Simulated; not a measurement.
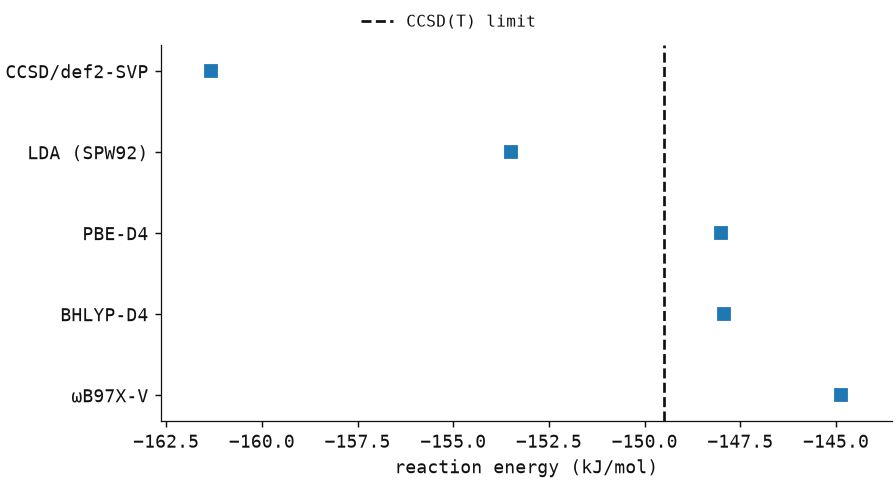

Electronic reaction energy of CH₅BS (BCS) + CH₇NSi (CN[SiH3]) → CH₈BNSi (BN(C)[SiH3]) + CH₄S (CS) (SMILES in brackets) at several levels (functionals in def2-TZVPP unless a basis is named), isolated molecules at PBE0-D4 triple-zeta geometries, minima by their frequencies, no zero-point or thermal terms. The line is frozen-core CCSD(T) at the basis limit (MP2 extrapolated from triple and quadruple zeta, plus CCSD(T) less MP2 in a smaller set). The distance of CCSD/def2-SVP to the limit includes basis error.

### What do zero-point energy and temperature add?

Zero-point change 7.8 kJ/mol; at 298.15 K and 1 bar the CCSD(T) limit plus thermal terms gives an enthalpy of reaction of −144.1 and a free energy of −135.9 kJ/mol (harmonic PBE0-D4 modes, ideal gas).

### What range do the values span, the line included?

From −161.3 kJ/mol (CCSD/def2-SVP) to −144.9 kJ/mol (ωB97X-V).
